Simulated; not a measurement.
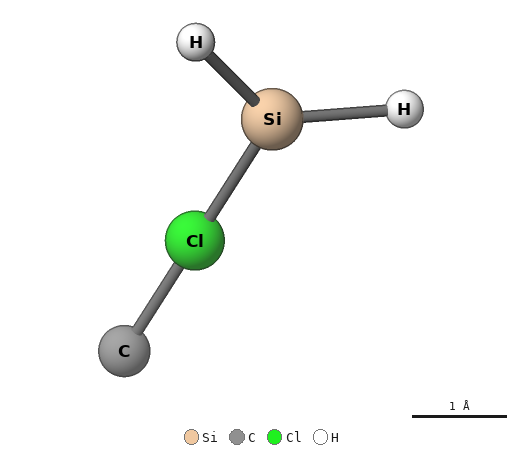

The structure as it stands in the input.

Input file:

```yaml
crystal:
  periodic: [false, false, false]
  atoms:
    - {symbol: Si, position_ang: [-0.353252, 0.576978, -0.323208]}
    - {symbol: C, position_ang: [1.186491, -1.937819, 1.085378]}
    - {symbol: Cl, position_ang: [0.452283, -0.738855, 0.413821]}
    - {symbol: H, position_ang: [-1.297868, 0.202591, -1.384813]}
    - {symbol: H, position_ang: [0.012355, 1.897105, 0.208832]}
basis:
  gaussian: {orbitals: def2-SVP}
total_charge: 1
hamiltonian: {xc: pbe, dispersion: d4}
relax: {f_tol: 0.03, max_steps: 250}
```

It was started with:

```sh
dft run in.yaml --threads 2 --pin off --events-out ev --progress --plain --max-ram 4352MiB
```

Result (its end):

```
mean field -21437.05877666 eV, -787.7973794821 hartree, gradient 1.2e-5 eV, S^2 0.000000; 3 other end points of the search recorded, 0 dependent functions left out
the calculation of the forces begins
reference -21437.05880724 eV, -787.7973806056 hartree; 19, 19 occupied and 41, 41 virtual orbitals, 665 factors
Total energy: -21437.13102601 eV, -787.8000345967 hartree
Atom 0 at    -0.579345     0.862539    -0.441131 Å, force     0.001533     0.000511    -0.001571 eV/Å
Atom 1 at     1.825184    -2.422409     1.074396 Å, force     0.004331     0.000347    -0.003964 eV/Å
Atom 2 at     0.486812    -1.601101     1.303910 Å, force    -0.007937     0.004198     0.002020 eV/Å
Atom 3 at    -1.455166     0.818996    -1.684707 Å, force     0.001300    -0.002232     0.002071 eV/Å
Atom 4 at    -0.277475     2.341976    -0.252457 Å, force     0.000773    -0.002823     0.001445 eV/Å
Dipole moment:    -0.175102     0.197993    -0.066440 e Å
```

The calculation behind this (5 atoms in its input) took 20 s of wall time on 2 threads of Arm Neoverse V1. The host was shared, so the time is rough. The program was a development build.
